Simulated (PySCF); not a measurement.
C3H9In: geometry relaxation

The run: geometry relaxation of C3H9In. Method and program: PBE0-D3(BJ)/def2-SVP geometry optimisation, gas phase (PySCF 2.14.0).

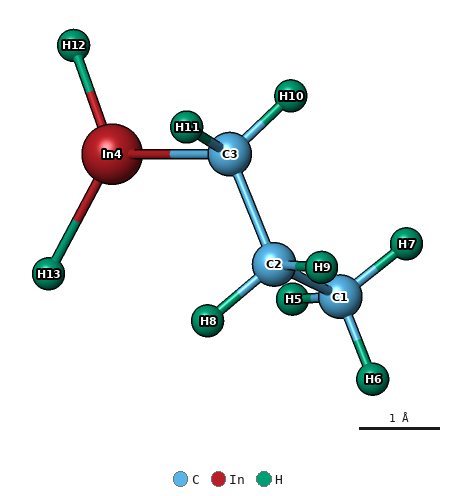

Fig. 1: The input geometry (ball-and-stick view, seen at a tilt; atoms are numbered from 1 in the order of the input). Sticks mark near contacts. Bond lengths as drawn: C–C 1.50 to 1.51 Å, C–H 1.08 to 1.12 Å, C–In 2.28 Å and H–In 1.73 to 1.76 Å.

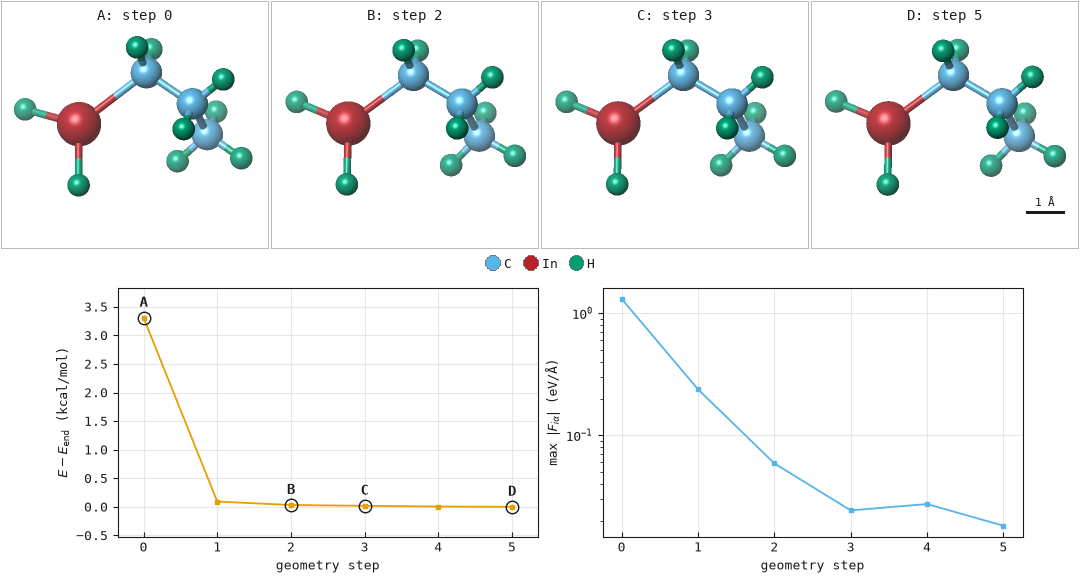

Fig. 2: Frames of the relaxation (ball-and-stick view, seen at a tilt) above the curves, on which the letters mark them (steps are counted from 0).

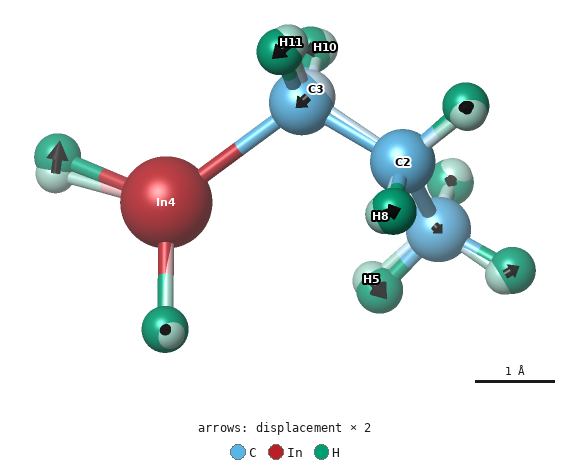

Fig. 3: Start (faint) and end (solid) with the displacements as black arrows, magnified 2 times (ball-and-stick view, seen at a tilt). The two geometries are laid on each other by the best rigid fit. After 5 geometry steps the energy has fallen by 3.31 kcal/mol. Largest force component: 1.3 eV/Å at the start, 0.018 eV/Å at the end. The atom that moves furthest after the best rigid fit is H12 (0.21 Å). By element the largest moves are H 0.21 Å, C 0.11 Å, In 0.03 Å. Distances before and after: C3–In4 2.282 → 2.180 Å, C1–H7 1.076 → 1.102 Å, C1–H6 1.123 → 1.101 Å, In4–H13 1.763 → 1.742 Å. Among the angles that change: H12–In4–H13 113.8° → 119.1°, C3–In4–H12 126.5° → 121.4°, C2–C3–In4 109.8° → 114.4°. (Atoms are counted from 1 in the order of the input.)

These pictures come from the run below.

### The input
```
{"job": {"xc": "PBE0", "basis": "def2-SVP", "d3": "d3bj", "grid": 1, "maxiter": 30, "shake": 0.01, "kind": "geom"}, "charge": 0, "multiplicity": 1}
C     -1.277980     0.271010    -1.047960
C     -0.927960    -0.312570     0.291100
C      0.434900    -0.953890     0.245620
In     2.030070     0.641330    -0.098900
H     -0.569370     1.059060    -1.341010
H     -2.287900     0.760630    -1.012900
H     -1.294650    -0.470490    -1.827710
H     -0.921120     0.486940     1.049630
H     -1.676970    -1.046270     0.595400
H      0.521450    -1.691990    -0.539530
H      0.661800    -1.465570     1.205980
H      3.613420     0.389820    -0.739050
H      1.700120     2.315100     0.347750
```

The first line tells a small driver script what to run in PySCF; the rest is the geometry in Å.

Command:
```bash
OMP_NUM_THREADS=1 python <driver script> task.json out
```

### What the program printed
```
step   0  E = -309.59121219  max force = 0.025481
step   1  E = -309.59633703  max force = 0.004633
step   2  E = -309.59643267  max force = 0.001148
step   3  E = -309.59645489  max force = 0.000472
step   4  E = -309.59647524  max force = 0.000533
step   5  E = -309.59648361  max force = 0.000353
optimisation converged
```

### Trajectory as extended XYZ (Å, eV, eV/Å), 6 frames, from step=0 to step=5
```
13
Properties=species:S:1:pos:R:3:forces:R:3 step=0 energy=-8424.40598
C    -1.2780    0.2710   -1.0480   -1.3103   1.1828   0.4522
C    -0.9280   -0.3126    0.2911    0.5271   0.2318  -0.0729
C     0.4349   -0.9539    0.2456    1.0245   0.7813   0.9288
In    2.0301    0.6413   -0.0989   -0.6131  -0.3791   0.2628
H    -0.5694    1.0591   -1.3410    0.1658   0.1122  -0.0598
H    -2.2879    0.7606   -1.0129    0.5659  -0.2841  -0.1742
H    -1.2947   -0.4705   -1.8277    0.0029  -0.6397  -0.6366
H    -0.9211    0.4869    1.0496   -0.1953  -0.0187   0.0823
H    -1.6770   -1.0463    0.5954   -0.3926  -0.2396   0.1177
H     0.5214   -1.6920   -0.5395    0.0491  -0.5124  -0.5357
H     0.6618   -1.4656    1.2060    0.1367   0.1294  -0.2607
H     3.6134    0.3898   -0.7390    0.1378  -0.1621  -0.0978
H     1.7001    2.3151    0.3478   -0.0984  -0.2019  -0.0059
13
Properties=species:S:1:pos:R:3:forces:R:3 step=1 energy=-8424.54544
C    -1.3373    0.3372   -1.0375    0.0803  -0.1249  -0.1109
C    -0.9232   -0.2722    0.2921    0.0207  -0.0502  -0.0169
C     0.4761   -0.8774    0.2670   -0.0412  -0.1150  -0.2383
In    2.0660    0.5640   -0.1031    0.0745  -0.0738  -0.0167
H    -0.6595    1.1619   -1.3268   -0.0262  -0.0160  -0.0016
H    -2.3552    0.7480   -1.0019   -0.0661   0.0528   0.0003
H    -1.3108   -0.4145   -1.8485    0.0118   0.0875   0.0842
H    -0.9798    0.5056    1.0706   -0.0285   0.0218   0.0859
H    -1.6643   -1.0428    0.5798    0.0278   0.0332  -0.0105
H     0.5545   -1.6544   -0.5205   -0.0309   0.0827   0.1537
H     0.7126   -1.3832    1.2178    0.0253  -0.0070   0.0379
H     3.6019    0.0841   -0.7697   -0.0199  -0.0117   0.0065
H     1.8257    2.2302    0.3063   -0.0275   0.1206   0.0263
13
Properties=species:S:1:pos:R:3:forces:R:3 step=2 energy=-8424.54804
C    -1.3369    0.3374   -1.0375   -0.0108  -0.0149  -0.0063
C    -0.9235   -0.2746    0.2919    0.0170   0.0192   0.0049
C     0.4754   -0.8793    0.2634   -0.0057   0.0073  -0.0590
In    2.0689    0.5666   -0.1042   -0.0115   0.0245   0.0171
H    -0.6610    1.1634   -1.3243   -0.0015   0.0049   0.0010
H    -2.3570    0.7502   -1.0034    0.0105   0.0056   0.0006
H    -1.3066   -0.4092   -1.8484    0.0030   0.0058   0.0107
H    -0.9834    0.4989    1.0776   -0.0118  -0.0167   0.0108
H    -1.6626   -1.0464    0.5764   -0.0044  -0.0014  -0.0074
H     0.5512   -1.6575   -0.5163   -0.0068  -0.0036   0.0256
H     0.7143   -1.3831    1.2163    0.0177   0.0168   0.0102
H     3.5998    0.0715   -0.7666    0.0062  -0.0007   0.0022
H     1.8281    2.2487    0.3009   -0.0018  -0.0469  -0.0104
13
Properties=species:S:1:pos:R:3:forces:R:3 step=3 energy=-8424.54864
C    -1.3365    0.3398   -1.0367   -0.0133   0.0154   0.0129
C    -0.9234   -0.2750    0.2915    0.0088   0.0178   0.0074
C     0.4755   -0.8795    0.2616   -0.0075   0.0127  -0.0067
In    2.0686    0.5638   -0.1067    0.0049   0.0109  -0.0002
H    -0.6612    1.1670   -1.3209    0.0028   0.0042   0.0010
H    -2.3565    0.7531   -1.0025    0.0116  -0.0033   0.0006
H    -1.3047   -0.4045   -1.8486   -0.0006  -0.0113  -0.0086
H    -0.9853    0.4954    1.0805   -0.0020  -0.0153  -0.0016
H    -1.6622   -1.0478    0.5735   -0.0068  -0.0079  -0.0074
H     0.5505   -1.6610   -0.5132   -0.0073  -0.0243  -0.0036
H     0.7167   -1.3787    1.2167    0.0104   0.0144   0.0032
H     3.6035    0.0708   -0.7620    0.0015  -0.0022   0.0046
H     1.8217    2.2432    0.2923   -0.0026  -0.0111  -0.0016
13
Properties=species:S:1:pos:R:3:forces:R:3 step=4 energy=-8424.54920
C    -1.3365    0.3446   -1.0348    0.0024   0.0274   0.0141
C    -0.9237   -0.2768    0.2903   -0.0043   0.0007   0.0049
C     0.4754   -0.8803    0.2590    0.0007   0.0102   0.0220
In    2.0693    0.5610   -0.1120    0.0028  -0.0089  -0.0100
H    -0.6617    1.1744   -1.3136    0.0029  -0.0026   0.0004
H    -2.3561    0.7578   -0.9991   -0.0019  -0.0063   0.0000
H    -1.3029   -0.3955   -1.8502   -0.0035  -0.0111  -0.0131
H    -0.9882    0.4875    1.0846    0.0053  -0.0026  -0.0032
H    -1.6624   -1.0520    0.5668   -0.0017  -0.0064  -0.0076
H     0.5485   -1.6695   -0.5080   -0.0033  -0.0180  -0.0137
H     0.7203   -1.3705    1.2181    0.0026   0.0061  -0.0013
H     3.6105    0.0663   -0.7509   -0.0010  -0.0020   0.0046
H     1.8142    2.2397    0.2757   -0.0012   0.0136   0.0030
13
Properties=species:S:1:pos:R:3:forces:R:3 step=5 energy=-8424.54943
C    -1.3361    0.3488   -1.0332    0.0061   0.0166   0.0062
C    -0.9241   -0.2787    0.2892   -0.0092  -0.0068   0.0033
C     0.4754   -0.8811    0.2580    0.0002   0.0006   0.0182
In    2.0690    0.5593   -0.1161    0.0025  -0.0036  -0.0072
H    -0.6616    1.1803   -1.3074    0.0011  -0.0032  -0.0001
H    -2.3562    0.7608   -0.9963   -0.0031  -0.0049  -0.0005
H    -1.3016   -0.3878   -1.8523   -0.0029  -0.0037  -0.0059
H    -0.9901    0.4815    1.0872    0.0042   0.0019  -0.0014
H    -1.6625   -1.0561    0.5608    0.0009  -0.0015  -0.0052
H     0.5479   -1.6752   -0.5045   -0.0003  -0.0039  -0.0074
H     0.7225   -1.3652    1.2197   -0.0015  -0.0005  -0.0023
H     3.6138    0.0600   -0.7419    0.0004   0.0000   0.0022
H     1.8102    2.2399    0.2625    0.0018   0.0089   0.0000
```

### Summary

- outcome: converged
- total energy: −309.596484 hartree
- dipole moment: 0.91 D
- point group: C1
- hardware: 1 CPU thread, shared host
- wall time: 23 s
- peak memory: 0.48 GiB

Hardware: one thread of Intel Xeon 6975P-C. The machine was shared with other jobs.
